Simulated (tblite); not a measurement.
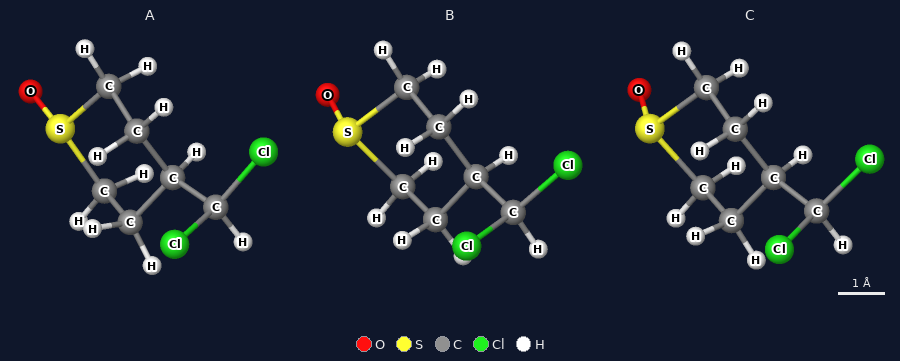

3 geometries from one relaxation of C6H10Cl2OS, in shuffled order. The picture is a ball-and-stick view, seen from a free direction.

Method: GFN2-xTB geometry optimisation, gas phase in tblite 0.8.0. 

Q: Order the frames from highest to lowest energy.

A: A, C, B. They are steps 0, 17, 66, at +1.012 eV, +0.049 eV relative to the last. After 66 geometry steps the energy has fallen by 1.012 eV. The atom that moves furthest after the best rigid fit is an H atom (0.41 Å). Largest moves by element: H 0.41 Å, Cl 0.36 Å, S 0.31 Å, C 0.19 Å, O 0.10 Å. Among the contacts that change: C–S 1.783 → 1.853 Å, C–S 1.804 → 1.855 Å, C–H 1.129 → 1.089 Å, C–C 1.492 → 1.526 Å. Among the angles between lasting bonds that change: C–S–C 106.8° → 93.6°, O–S–C 114.2° → 105.7°, C–C–H 105.5° → 112.7°. Groups turn about C–C by about 20°.

Time and hardware: the GFN2-xTB geometry optimisation behind this (20 atoms in its input) took 1.2 s of wall time on one thread of Arm Neoverse N1, with a peak memory of 0.18 GiB. The host was shared with other jobs.
